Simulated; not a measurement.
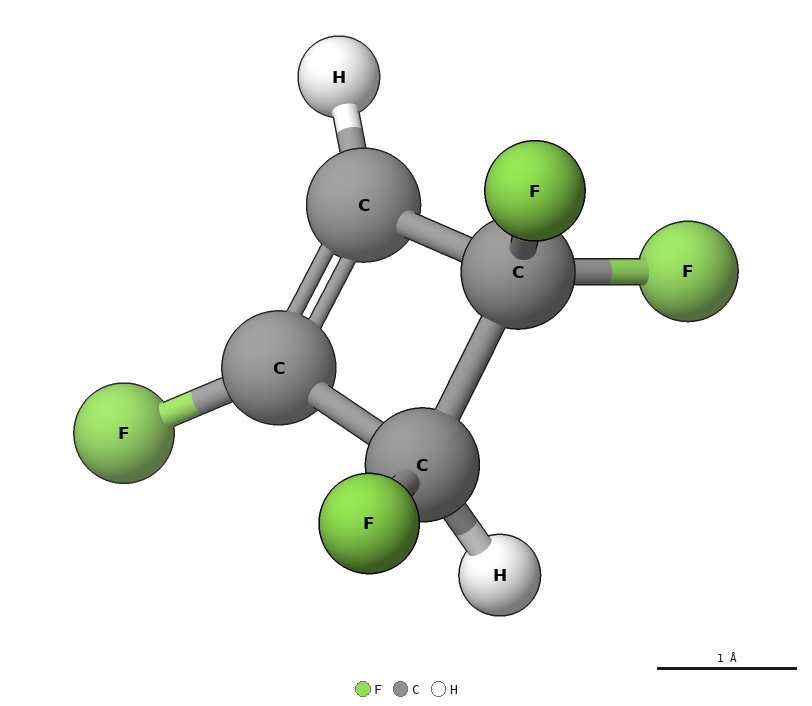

Starting geometry of the run.

The calculation was set up as follows.

```yaml
crystal:
  periodic: [false, false, false]
  atoms:
    - {symbol: F, position_ang: [-1.746566, -0.107660, 1.650298]}
    - {symbol: C, position_ang: [-0.855826, 0.026583, 0.703954]}
    - {symbol: C, position_ang: [-0.783164, 0.793127, -0.382509]}
    - {symbol: C, position_ang: [0.550274, 0.209605, -0.730557]}
    - {symbol: F, position_ang: [0.623685, -0.423298, -1.923278]}
    - {symbol: F, position_ang: [1.603128, 1.043690, -0.667115]}
    - {symbol: C, position_ang: [0.417801, -0.732403, 0.503974]}
    - {symbol: F, position_ang: [1.370015, -0.581269, 1.465279]}
    - {symbol: H, position_ang: [-1.422830, 1.513037, -0.870703]}
    - {symbol: H, position_ang: [0.326782, -1.792512, 0.253557]}
basis:
  gaussian: {orbitals: "6-31G*"}
hamiltonian: {xc: {name: PBE}, dispersion: d3bjatm}
md: {timestep: 0.5 fs, n_steps: 30, ensemble: nvt_nose_hoover, temperature: 700, initial_velocities: maxwell_boltzmann, seed: 666}
```

It was started with:

```sh
dft run in.yaml --threads 8 --pin off --events-out ev --progress --plain --max-ram 18278MiB
```

Result (its end):

```
mean field -15030.12414919 eV, -552.3468746986 hartree, gradient 1.1e-5 eV, S^2 0.000000; 0 other end points of the search recorded, 0 dependent functions left out
the calculation of the forces begins
reference -15030.12416483 eV, -552.3468752735 hartree; 31, 31 occupied and 93, 93 virtual orbitals, 1244 factors
1244 factors; their error is unknown
mean field -15030.12414919 eV, -552.3468746986 hartree, gradient 1.1e-5 eV, S^2 0.000000; 1 other end points of the search recorded, 0 dependent functions left out
the calculation of the forces begins
reference -15030.12416483 eV, -552.3468752735 hartree; 31, 31 occupied and 93, 93 virtual orbitals, 1244 factors
md step    30: t =    15.00 fs  T =   502.8 K  F+E_penalty+E_count = -15030.32080400 eV  E_kin = 0.519927 eV  conserved = -15029.80416920 eV  (53 SCF iters)
Total energy: -15030.32081964 eV, -552.3541022046 hartree
Atom 0 at    -1.863004    -0.084797     1.588249 Å, force    -0.894922    -0.656376     1.188865 eV/Å
Atom 1 at    -0.918024    -0.038598     0.700147 Å, force     1.899122     1.436539    -0.931592 eV/Å
Atom 2 at    -0.800115     0.840183    -0.340983 Å, force    -0.049704    -0.778333     0.375030 eV/Å
Atom 3 at     0.522522     0.231807    -0.719215 Å, force     0.689961    -0.427327     0.373954 eV/Å
Atom 4 at     0.580088    -0.423154    -1.921534 Å, force    -0.227445    -0.036355    -0.176334 eV/Å
Atom 5 at     1.639795     1.003255    -0.659001 Å, force     0.112991     0.555304    -0.029952 eV/Å
Atom 6 at     0.478557    -0.746809     0.536836 Å, force    -1.021299     0.558975    -0.379076 eV/Å
Atom 7 at     1.523283    -0.561471     1.461668 Å, force    -1.304776    -0.137703    -0.755281 eV/Å
Atom 8 at    -1.482033     1.597869    -0.767006 Å, force     0.391965    -0.359099     0.027079 eV/Å
Atom 9 at     0.372276    -1.798936     0.225433 Å, force     0.404108    -0.155624     0.307307 eV/Å
Dipole moment:    -0.418121    -0.040118    -0.006355 e Å
```

Self-consistency was reached.

A run of the calculation behind this (10 atoms in its input) took 26 s of wall time on 8 threads of Arm Neoverse V1. The host was shared with other jobs. The program was a development build.
